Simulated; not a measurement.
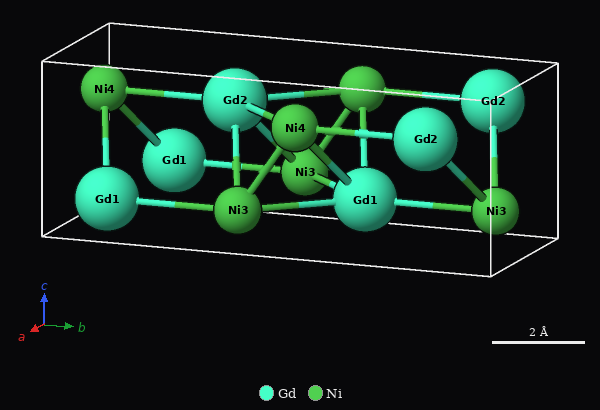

Figure 1. The input geometry (ball-and-stick view of the cell 2 times as large as that of the calculation, set on its symmetry axes, seen slightly off an axis; atoms are numbered from 1 in the order of the input). An atom can appear more than once, as a periodic image.

# GdNi: geometry relaxation (part 1 of 3)

- system: GdNi (Cmcm, 4 atoms in the cell)
- method: DFT PBE, scalar-relativistic, plane waves, PAW, spin-polarised

The structure was built on a prototype by a generator; it need not be a known phase. Figures and captions count atoms from 1; the log counts them from 0 in places.

**Input**
```yaml
crystal:
  lattice:
    - [1.99969764, -5.28427251, 0.0]
    - [1.99969764, 5.28427251, 0.0]
    - [0.0, 0.0, 3.94084526]
  atoms:
    - { symbol: Gd, position: [0.85475, 0.14525, 0.25], spin: 7.73 }
    - { symbol: Gd, position: [0.14525, 0.85475, 0.75], spin: 7.73 }
    - { symbol: Ni, position: [0.564, 0.436, 0.25] }
    - { symbol: Ni, position: [0.436, 0.564, 0.75] }
basis:
  ecutwfc: 420
kpoints:
  mp_grid: { grid: [8, 8, 8] }
hamiltonian:
  xc: pbe
scf:
  occupations: { method: gaussian, width: 0.05 }
  lower_state_search: "off"
output:
  forces: true
  stress: true
  eigenvalues: true
  populations: true
  hubbard: { sites: [{ species: Gd, l: f }] }
  write_density: true
  write_potential: true
  elf: true
  volumetric_format: npy
magnetization:
  spin_polarized: true
relax:
  adjacent_minimum: "off"
  f_tol: 0.005
  max_steps: 80
  cell: { stress_tol: 0.05 }
```

Launch command:
```bash
dft run input.yaml --threads 8 --pin off --max-ram 14336MiB --backend cpu --events-out ev --progress --plain --runs-dir out
```

**What the program printed**
```
Gd: projections on atomic orbitals take those of the free atom [Kr 4d10] 4f7 5s2 5p6 5d1 6s2, of charge +0.00 (hamiltonian.pseudopotentials.projection_atoms); the dataset's partial waves leave at most 2.5e-4 of an orbital's norm unspanned inside its sphere
Engine: dft, aarch64-unknown-linux-gnu
Pseudopotentials: kind: paw
Pseudopotential: Gd, paw, valence charge 18, recommended cutoff 420 eV (normal), Gd.paw
Pseudopotential: Ni, paw, valence charge 18, recommended cutoff 420 eV (normal), Ni.paw
Functional definition: PBE
  parameter kappa = 0.804
  parameter beta = 0.06672455060314922
  exchange = pbe_x(kappa = kappa, mu = beta*pi^2/3)
  correlation = pbe_c(beta = beta)
Crystal: 4 atoms, lattice volume = 83.285 Å³
Basis set: ecut = 420 eV, 1627 PW (Γ), exchange–correlation on 80×80×54 points (8 copies of the dense FFT grid, shifted against one another)
Bands: 53, of which v1, the nominal top of the filled ones, is band 36 counted from 1 (35 counted from 0)
Symmetry: 8 space group operations
Space group: Cmcm (ITA 63), of the structure as read, at distance tolerance 4.4e-5 Å
Magnetic group: BNS 63.457 (UNI 555), of the structure as read, at distance tolerance 4.4e-5 Å
k-points: 105 of 512
Non-local potential: Gd, projectors of the file, l = 0: 3, l = 1: 2, l = 2: 2, l = 3: 3
Non-local potential: Ni, projectors of the file, l = 0: 3, l = 1: 2, l = 2: 3, l = 3: 1
PAW form: soft (Blöchl's): semilocal exchange-correlation on the pseudo side does not see the compensation charge
PAW one-centre angular grid: Gd, 590 points (default); XC on 64 Gauss nodes
PAW one-centre angular grid: Ni, 590 points (default); XC on 64 Gauss nodes
Initial density: superposition of atomic densities (chi_scale 0.1, normalization cell)
Starting moments: Σ|m| = 15.46 μB on 2 of 4 sites
Initial wavefunctions: pseudopotential atomic-orbital guess
Functional: x = pbe(κ = 0.804, μ = 0.2195149727645171), c = pbe(β = 0.06672455060314922)
SCF iter   1: F=—  HF=-30344.735226 eV  |F-HF|=—  |Δ(HF+E_count)|=         —  Δρ=2.63e-1 (↑1.97e-1 ↓2.63e-1)  dr2=3.70e1  dr2_m=3.41e1  M=15.155 μB ∫|m|=15.337 μB  β_m=1.00  ethr=3.10e-3  ⟨swp⟩=5.9  Hψ=36506  notcnv=0  defer=14
preconditioner: auto → Kerker (q_TF=auto, 2.663 Å⁻¹)  [metal: Δε(μ)=0.004 eV  Ē_g=9.729 eV  σ=0.050 eV  W_gap=0.04  n_scr=26 (ndim 8)  ℏωp=29.3 eV  f_vac=0.000  D(μ)=3.01/eV (n_scr^D=26)]
spin=Collinear: Kerker preconditioning applied to the charge; magnetization (m = ρ↑ − ρ↓) channel mixes plain (no charge-response kernel on spin).
SCF iter   2: F=—  HF=-30336.164169 eV  |F-HF|=—  |Δ(HF+E_count)|=    8.57e0  Δρ=5.40e-2 (↑5.40e-2 ↓5.13e-2)  dr2=4.12e0  dr2_m=1.96e-1  M=14.539 μB ∫|m|=14.835 μB  β_m=0.30  ethr=3.10e-3  ⟨swp⟩=4.1  Hψ=26229  notcnv=0  defer=968
SCF iter   3: F=—  HF=-30341.445683 eV  |F-HF|=—  |Δ(HF+E_count)|=    5.28e0  Δρ=4.17e-2 (↑3.20e-2 ↓4.17e-2)  dr2=7.28e0  dr2_m=2.07e-1  M=14.712 μB ∫|m|=14.924 μB  β_m=1.00  ethr=3.10e-3  ⟨swp⟩=2.9  Hψ=23915  notcnv=0  defer=982
SCF iter   4: F=—  HF=-30342.878532 eV  |F-HF|=—  |Δ(HF+E_count)|=    1.43e0  Δρ=7.32e-2 (↑6.31e-2 ↓7.32e-2)  dr2=1.21e1  dr2_m=2.51e-1  M=14.098 μB ∫|m|=14.303 μB  β_m=0.30  ethr=3.10e-3  ⟨swp⟩=3.0  Hψ=19423  notcnv=0  defer=1003
SCF iter   5: F=—  HF=-30344.274260 eV  |F-HF|=—  |Δ(HF+E_count)|=    1.40e0  Δρ=2.76e-2 (↑2.43e-2 ↓2.76e-2)  dr2=2.38e0  dr2_m=7.09e-2  M=14.580 μB ∫|m|=14.761 μB  β_m=1.00  ethr=3.10e-3  ⟨swp⟩=3.1  Hψ=21698  notcnv=0  defer=987
SCF iter   6: F=—  HF=-30344.941310 eV  |F-HF|=—  |Δ(HF+E_count)|=   6.67e-1  Δρ=4.93e-2 (↑4.36e-2 ↓4.93e-2)  dr2=7.18e0  dr2_m=1.01e-1  M=14.259 μB ∫|m|=14.463 μB  β_m=0.30  ethr=3.10e-3  ⟨swp⟩=2.9  Hψ=16009  notcnv=0  defer=988
SCF iter   7: F=—  HF=-30345.099722 eV  |F-HF|=—  |Δ(HF+E_count)|=   1.58e-1  Δρ=1.27e-2 (↑1.27e-2 ↓1.24e-2)  dr2=5.03e-1  dr2_m=2.09e-2  M=14.375 μB ∫|m|=14.557 μB  β_m=1.00  ethr=3.10e-3  ⟨swp⟩=2.0  Hψ=13674  notcnv=0  defer=979
SCF iter   8: F=—  HF=-30345.272689 eV  |F-HF|=—  |Δ(HF+E_count)|=   1.73e-1  Δρ=1.02e-2 (↑1.02e-2 ↓8.89e-3)  dr2=1.74e-1  dr2_m=2.08e-2  M=14.424 μB ∫|m|=14.581 μB  β_m=1.00  ethr=6.99e-4  ⟨swp⟩=2.1  Hψ=14078  notcnv=0  defer=981
SCF iter   9: F=—  HF=-30345.329471 eV  |F-HF|=—  |Δ(HF+E_count)|=   5.68e-2  Δρ=1.02e-2 (↑9.65e-3 ↓1.02e-2)  dr2=3.11e-1  dr2_m=1.26e-3  M=14.475 μB ∫|m|=14.632 μB  β_m=1.00  ethr=2.42e-4  ⟨swp⟩=2.0  Hψ=14334  notcnv=0  defer=969
SCF iter  10: F=—  HF=-30345.369485 eV  |F-HF|=—  |Δ(HF+E_count)|=   4.00e-2  Δρ=4.23e-3 (↑4.14e-3 ↓4.23e-3)  dr2=5.32e-2  dr2_m=1.12e-4  M=14.489 μB ∫|m|=14.652 μB  β_m=0.30  ethr=2.42e-4  ⟨swp⟩=2.0  Hψ=12758  notcnv=0  defer=968
Mixer restart at iter 10: flushing history
spin-set hold released at iteration 10 (site moments contracting): the magnetisation degrees of freedom join the quasi-Newton model from the next iteration; the mixer history was flushed
SCF iter  11: F=—  HF=-30345.401107 eV  |F-HF|=—  |Δ(HF+E_count)|=   3.16e-2  Δρ=3.05e-3 (↑3.05e-3 ↓2.41e-3)  dr2=1.61e-2  dr2_m=5.13e-4  M=14.475 μB ∫|m|=14.647 μB  β_m=0.45  ethr=7.39e-5  ⟨swp⟩=2.0  Hψ=14973  notcnv=0  defer=968
SCF iter  12: F=—  HF=-30345.431393 eV  |F-HF|=—  |Δ(HF+E_count)|=   3.03e-2  Δρ=8.30e-3 (↑8.25e-3 ↓8.30e-3)  dr2=1.92e-1  dr2_m=2.02e-4  M=14.510 μB ∫|m|=14.669 μB  β_m=0.26  ethr=2.23e-5  ⟨swp⟩=2.0  Hψ=21302  notcnv=0  defer=964  recentre
SCF iter  13: F=—  HF=-30345.423272 eV  |F-HF|=—  |Δ(HF+E_count)|=   8.12e-3  Δρ=9.46e-4 (↑9.46e-4 ↓6.21e-4)  dr2=1.44e-3  dr2_m=5.89e-5  M=14.499 μB ∫|m|=14.670 μB  β_m=0.42  ethr=2.23e-5  ⟨swp⟩=2.0  Hψ=20389  notcnv=0  defer=970
SCF iter  14: F=—  HF=-30345.429811 eV  |F-HF|=—  |Δ(HF+E_count)|=   6.54e-3  Δρ=3.51e-4 (↑3.51e-4 ↓3.23e-4)  dr2=2.69e-4  dr2_m=1.07e-5  M=14.508 μB ∫|m|=14.680 μB  β_m=0.60  ethr=2.00e-6  ⟨swp⟩=2.0  Hψ=16560  notcnv=0  defer=970
SCF iter  15: F=—  HF=-30345.429777 eV  |F-HF|=—  |Δ(HF+E_count)|=   3.45e-5  Δρ=4.38e-4 (↑4.38e-4 ↓3.48e-4)  dr2=4.44e-4  dr2_m=8.57e-6  M=14.508 μB ∫|m|=14.683 μB  β_m=0.77  ethr=3.74e-7  ⟨swp⟩=2.3  Hψ=16655  notcnv=0  defer=970
SCF iter  16: F=—  HF=-30345.429764 eV  |F-HF|=—  |Δ(HF+E_count)|=   1.30e-5  Δρ=1.57e-4 (↑1.57e-4 ↓1.24e-4)  dr2=5.68e-5  dr2_m=2.30e-6  M=14.508 μB ∫|m|=14.683 μB  β_m=0.89  ethr=3.74e-7  ⟨swp⟩=1.1  Hψ=10223  notcnv=0  defer=970
SCF iter  17: F=—  HF=-30345.429767 eV  |F-HF|=—  |Δ(HF+E_count)|=   3.25e-6  Δρ=7.89e-5 (↑5.83e-5 ↓7.89e-5)  dr2=1.21e-5  dr2_m=9.95e-8  M=14.508 μB ∫|m|=14.684 μB  β_m=0.94  ethr=7.88e-8  ⟨swp⟩=2.1  Hψ=13085  notcnv=0  defer=970
SCF iter  18: F=—  HF=-30345.429766 eV  |F-HF|=—  |Δ(HF+E_count)|=   6.76e-7  Δρ=2.50e-5 (↑2.50e-5 ↓1.12e-5)  dr2=1.03e-6  dr2_m=4.11e-8  M=14.508 μB ∫|m|=14.685 μB  β_m=0.97  ethr=1.68e-8  ⟨swp⟩=2.1  Hψ=12511  notcnv=0  defer=970
iter 19 did not close the SCF: its close was put off until two iterations running show no level that it waits for move by more than its bar (scf_convergence_deferred on its scf_iter line)
SCF iter  19: F=-30345.429766 eV  HF=-30345.429766 eV  |F-HF|=3.29e-8  |Δ(HF+E_count)|=   4.27e-8  Δρ=5.74e-6 (↑1.69e-6 ↓5.74e-6)  dr2=4.30e-8  dr2_m=5.47e-9  M=14.509 μB ∫|m|=14.685 μB  β_m=0.99  ethr=1.39e-10  ⟨swp⟩=16.4  Hψ=82385  notcnv=0
iter 20 did not close the SCF: its close was put off until two iterations running show no level that it waits for move by more than its bar (scf_convergence_deferred on its scf_iter line)
SCF iter  20: F=-30345.429766 eV  HF=-30345.429766 eV  |F-HF|=2.95e-8  |Δ(HF+E_count)|=   6.90e-9  Δρ=4.47e-6 (↑2.29e-6 ↓4.47e-6)  dr2=3.07e-8  dr2_m=1.02e-9  M=14.509 μB ∫|m|=14.685 μB  β_m=0.86  ethr=5.97e-11  ⟨swp⟩=7.0  Hψ=64044  notcnv=0
SCF iter  21: F=-30345.429766 eV  HF=-30345.429766 eV  |F-HF|=2.74e-9  |Δ(HF+E_count)|=   1.43e-9  Δρ=1.29e-6 (↑7.77e-7 ↓1.29e-6)  dr2=2.71e-9  dr2_m=6.05e-11  M=14.509 μB ∫|m|=14.685 μB  ethr=4.27e-11  ⟨swp⟩=6.3  Hψ=57902  notcnv=0
SCF 1 converged in 21 iterations: F = -30345.429766 eV  dr2 = 2.71e-9
  greatest PAW one-centre occupation: 1.001 electrons in one spin orbital (limit 2), on the Ni atom at site 3 (counted from 0), in its partial waves of l = 1
relax step   1: F+E_penalty+E_count = -30345.42976615 eV  Δ(F+E_penalty+E_count) = +0.000e0 eV  max|allowed force component| = 3.750e-1 eV/Å  Δτ_max = 0.0000 Å  P = +0.141 GPa  Ω = 83.285 Å³  (21 SCF iters, dr2 threshold 1.00e-7 eV, accepted)
Crystal: 4 atoms, lattice volume = 83.079 Å³
Initial density: handed on by an earlier stage of this run
Starting moments: Σ|m| = 15.46 μB on 2 of 4 sites; this step starts from the density that it was given
Initial wavefunctions: those handed on with the density
iter 1 solved again at ethr=4.83e-4 eV; its pass at ethr=3.10e-3 eV (dr2=3.48e-1 eV) is discarded
```

Timing: the PBE cell relaxation behind this (4 atoms in its input) needed 2 min of wall time on 8 threads of Arm Neoverse V2, with a peak memory of 1 GiB. The host was shared, and the program was a development build.
